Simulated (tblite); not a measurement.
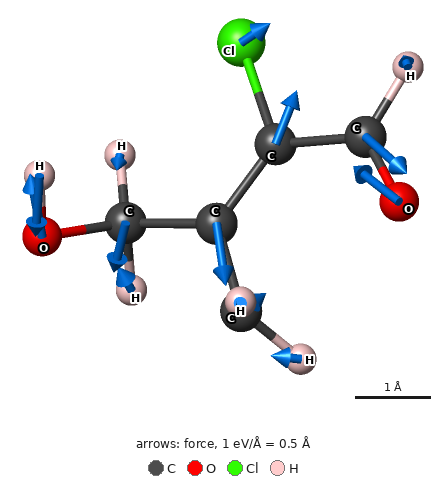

Starting geometry of C$_{5}$H$_{6}$ClO$_{2}$ (multiplicity 2) with the computed forces as blue arrows. The picture is a ball-and-stick view, seen at a tilt.

Method: tblite 0.8.0, GFN2-xTB geometry optimisation, gas phase. 

**What follows when this structure is relaxed?**

It isn't relaxed: the largest force vector, on O atoms, is 2.11 eV/Å. The final displacements have little in common with the starting forces (cosine between the two patterns 0.21). The energy falls by 1.456 eV in 86 geometry steps. The atom that moves furthest after the best rigid fit is an H atom (1.41 Å). Largest moves by element: H 1.41 Å, Cl 0.24 Å, O 0.24 Å, C 0.19 Å. Among the contacts that change: C–C 1.467 → 1.358 Å, C–C 1.326 → 1.418 Å, H–O 1.020 → 0.964 Å, C–Cl 1.757 → 1.714 Å. Among the angles between lasting bonds that change: Cl–C–C 118.8° → 113.8°, C–C–H 117.4° → 112.9°, C–C–H 115.1° → 119.5°. Cost: 0.6 s on 1 thread of Arm Neoverse V1, on a shared host.
